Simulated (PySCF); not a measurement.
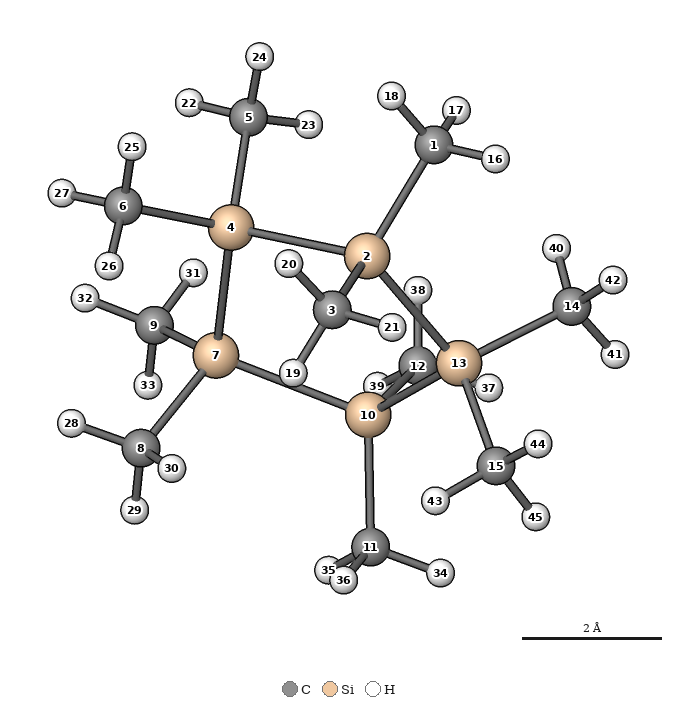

*The structure as given in the input (ball-and-stick view, seen at a tilt; atoms are numbered from 1 in the order of the input).*

Run report: C$_{10}$H$_{30}$Si$_{5}$, NMR shielding calculation

- system: C$_{10}$H$_{30}$Si$_{5}$, SMILES C[Si]1(C)[Si](C)(C)[Si](C)(C)[Si](C)(C)[Si]1(C)C
- method: GIAO PBE0/6-31G* NMR shielding, non-relativistic, gas phase (PySCF 2.14.0)

The geometry comes from this level: GFN2-xTB. Figures and captions count atoms from 1; the log counts them from 0 in places.

## What the program printed
```
coarse grid: 37584 points
cycle   1  E = -1845.4772090942  dE =  5.549e-01  |g| = 9.231e-01  |ddm| = 5.637e+00
cycle   2  E = -1845.3979892804  dE =  7.922e-02  |g| = 1.052e+00  |ddm| = 1.798e+00
cycle   3  E = -1845.6978589710  dE = -2.999e-01  |g| = 9.796e-02  |ddm| = 1.075e+00
cycle   4  E = -1845.7012674387  dE = -3.408e-03  |g| = 2.323e-02  |ddm| = 2.567e-01
cycle   5  E = -1845.7014614256  dE = -1.940e-04  |g| = 3.958e-03  |ddm| = 4.467e-02
cycle   6  E = -1845.7014655203  dE = -4.095e-06  |g| = 1.193e-03  |ddm| = 5.656e-03
final grid: 332872 points
cycle   7  E = -1845.5265656009  dE = -5.507e-05  |g| = 1.400e-02  |ddm| = 4.384e-02
cycle   8  E = -1845.5265444955  dE =  2.111e-05  |g| = 1.668e-02  |ddm| = 2.653e-02
cycle   9  E = -1845.5266177814  dE = -7.329e-05  |g| = 1.203e-03  |ddm| = 1.576e-02
cycle  10  E = -1845.5266183251  dE = -5.437e-07  |g| = 1.540e-04  |ddm| = 2.788e-03
cycle  11  E = -1845.5266183317  dE = -6.599e-09  |g| = 5.977e-05  |ddm| = 3.069e-04
cycle  12  E = -1845.5266183326  dE = -9.300e-10  |g| = 1.520e-05  |ddm| = 7.852e-05
```

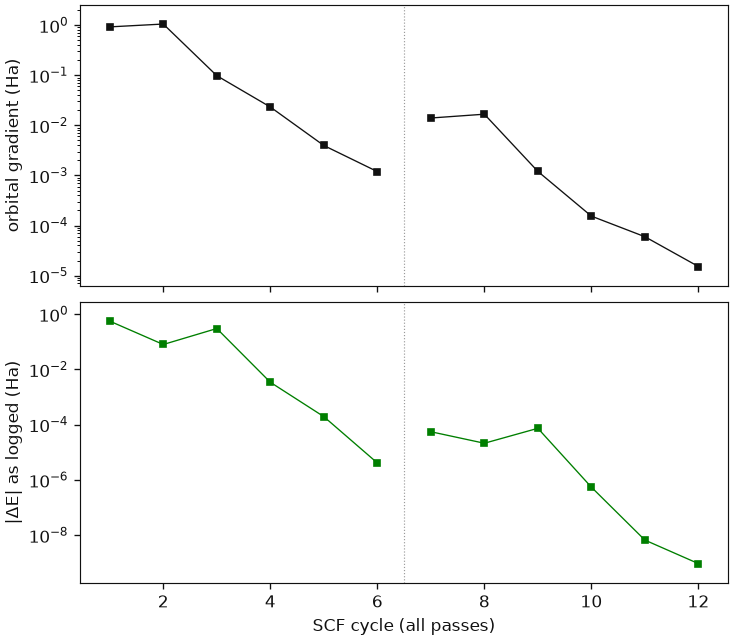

*Convergence of the self-consistent field: orbital gradient and size of the energy change against the SCF cycle. The dotted line marks the change from a coarse to the final integration grid.*

The first 6 cycles use a coarse grid, the final grid takes over at cycle 7, and the field converges after 12 cycles in all.

```
converged SCF energy = -1845.5266183326

GIAO shielding tensors (ppm)
atom      isotropic    diamagn.    paramagn.     s11        s22        s33       span
  0 C      199.269     252.294     -53.025    196.809    198.653    202.345      5.536
  1 Si     440.017     884.025    -444.008    431.070    436.605    452.374     21.304
  2 C      198.557     253.451     -54.894    196.360    197.122    202.188      5.827
  3 Si     439.791     883.876    -444.086    432.695    436.538    450.139     17.444
  4 C      198.874     253.885     -55.011    196.503    197.132    202.986      6.482
  5 C      199.764     252.115     -52.351    197.310    199.293    202.689      5.379
  6 Si     439.804     883.878    -444.075    432.665    436.542    450.203     17.538
  7 C      198.870     253.891     -55.021    196.503    197.113    202.993      6.490
  8 C      199.758     252.120     -52.362    197.305    199.272    202.698      5.393
  9 Si     440.005     884.023    -444.018    430.994    436.687    452.333     21.339
 10 C      199.254     252.286     -53.032    196.804    198.625    202.332      5.528
 11 C      198.554     253.446     -54.892    196.361    197.128    202.173      5.812
 12 Si     441.174     884.251    -443.077    430.801    436.090    456.629     25.829
 13 C      198.664     252.762     -54.098    196.439    197.630    201.923      5.483
 14 C      198.664     252.760     -54.096    196.434    197.624    201.934      5.500
 15 H       32.145      32.008       0.138     27.262     29.979     39.196     11.934
 16 H       32.322      33.747      -1.425     28.251     30.595     38.120      9.869
 17 H       32.135      31.982       0.154     27.143     29.969     39.293     12.150
 18 H       32.420      34.890      -2.470     28.291     31.062     37.906      9.615
 19 H       32.161      32.722      -0.561     27.274     30.102     39.109     11.835
 20 H       32.162      32.740      -0.578     27.200     30.108     39.178     11.978
 21 H       32.163      32.987      -0.824     27.286     30.063     39.139     11.853
 22 H       32.457      35.262      -2.805     28.074     31.378     37.919      9.845
 23 H       32.179      32.991      -0.813     27.235     30.108     39.194     11.959
 24 H       32.132      31.892       0.240     27.155     29.976     39.265     12.110
 25 H       32.271      33.514      -1.242     28.022     30.643     38.148     10.126
 26 H       32.126      31.870       0.256     27.078     29.993     39.308     12.231
 27 H       32.161      32.985      -0.824     27.284     30.063     39.135     11.851
 28 H       32.175      32.989      -0.814     27.231     30.104     39.191     11.960
 29 H       32.455      35.262      -2.807     28.072     31.377     37.916      9.844
 30 H       32.272      33.516      -1.245     28.023     30.644     38.148     10.126
 31 H       32.126      31.875       0.251     27.073     30.000     39.304     12.231
 32 H       32.132      31.891       0.241     27.158     29.970     39.267     12.109
 33 H       32.145      32.003       0.142     27.262     29.976     39.197     11.935
 34 H       32.134      31.982       0.152     27.143     29.970     39.288     12.145
 35 H       32.322      33.746      -1.425     28.252     30.594     38.119      9.867
 36 H       32.161      32.737      -0.576     27.199     30.106     39.178     11.979
 37 H       32.419      34.887      -2.468     28.288     31.060     37.907      9.619
 38 H       32.161      32.721      -0.560     27.275     30.101     39.107     11.832
 39 H       32.378      34.270      -1.892     28.386     30.742     38.006      9.620
 40 H       32.152      32.277      -0.125     27.329     29.873     39.254     11.925
 41 H       32.157      32.345      -0.188     27.187     30.180     39.106     11.919
 42 H       32.378      34.268      -1.890     28.387     30.741     38.006      9.619
 43 H       32.152      32.275      -0.123     27.330     29.869     39.256     11.925
 44 H       32.158      32.345      -0.187     27.187     30.184     39.103     11.916
```

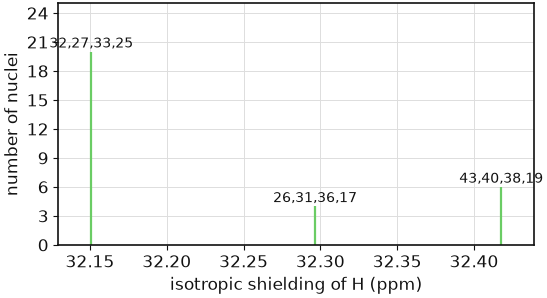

*Isotropic shieldings of the hydrogen nuclei in this fixed geometry, labelled by atom number; shielding grows to the right, so chemical shift grows to the left.*

The least shielded is H32 (32.1 ppm), the most shielded H23 (32.5 ppm).

This output came from the following input.

## The input
```
{"job": {"xc": "PBE0", "basis": "6-31G*", "kind": "nmr", "pop": true}, "charge": 0, "multiplicity": 1}
C     -2.225971    -2.393681    -1.624783
Si    -1.541715    -1.266430    -0.231172
C     -2.724118    -1.495563     1.259473
Si     0.664572    -1.852535     0.435093
C      1.574744    -2.655836    -1.046657
C      0.707310    -3.149007     1.849743
Si     1.753354     0.188956     0.977422
C      1.501713     0.538030     2.844112
C      3.651563     0.148245     0.696631
Si     0.655390     1.877598    -0.286506
C      0.545382     3.552303     0.643421
C      1.668946     2.224125    -1.875775
Si    -1.490447     1.026727    -0.870406
C     -1.819730     1.218967    -2.749700
C     -2.878429     2.017955     0.005927
H     -3.238575    -2.121101    -1.909763
H     -1.605082    -2.313096    -2.511647
H     -2.240460    -3.439626    -1.330435
H     -2.391332    -0.889603     2.096685
H     -2.759500    -2.526625     1.598230
H     -3.740389    -1.194529     1.024036
H      2.604452    -2.902528    -0.807121
H      1.591832    -1.971611    -1.889517
H      1.089489    -3.568679    -1.377832
H      0.209227    -4.073402     1.568880
H      0.203459    -2.761469     2.729923
H      1.723864    -3.401690     2.139932
H      1.948354    -0.231852     3.465751
H      1.931340     1.488949     3.143630
H      0.441899     0.571202     3.077954
H      3.872534    -0.043491    -0.348919
H      4.132408    -0.632101     1.280810
H      4.122319     1.091261     0.962316
H      0.053381     4.317313     0.048755
H      1.526925     3.931520     0.914931
H     -0.024042     3.435880     1.560363
H      1.185892     2.955625    -2.516479
H      1.782577     1.311378    -2.452738
H      2.665345     2.593565    -1.652443
H     -1.052825     0.702942    -3.318857
H     -1.809293     2.260153    -3.059252
H     -2.778818     0.801339    -3.042265
H     -2.774858     1.935361     1.083333
H     -3.866918     1.650673    -0.254840
H     -2.846416     3.074455    -0.244260
```

The first line tells a small driver script what to run in PySCF; the rest is the geometry in Å.

Launched with:
```bash
OMP_NUM_THREADS=1 python <driver script> task.json out
```

## Results in brief

| quantity | value |
| --- | --- |
| outcome | converged |
| total energy | −1845.526618 hartree |
| HOMO | −6.22 eV |
| LUMO | −0.35 eV |
| dipole moment | 0.01 D |
| isotropic shielding, C | 198.6 to 199.8 ppm |
| isotropic shielding, Si | 439.8 to 441.2 ppm |
| isotropic shielding, H | 32.1 to 32.5 ppm |
| hardware | 1 CPU thread, shared host |
| wall time | 3.9 min |
| peak memory | 1.8 GiB |

Hardware: one thread of AMD EPYC 7R43. The machine was shared with other jobs.
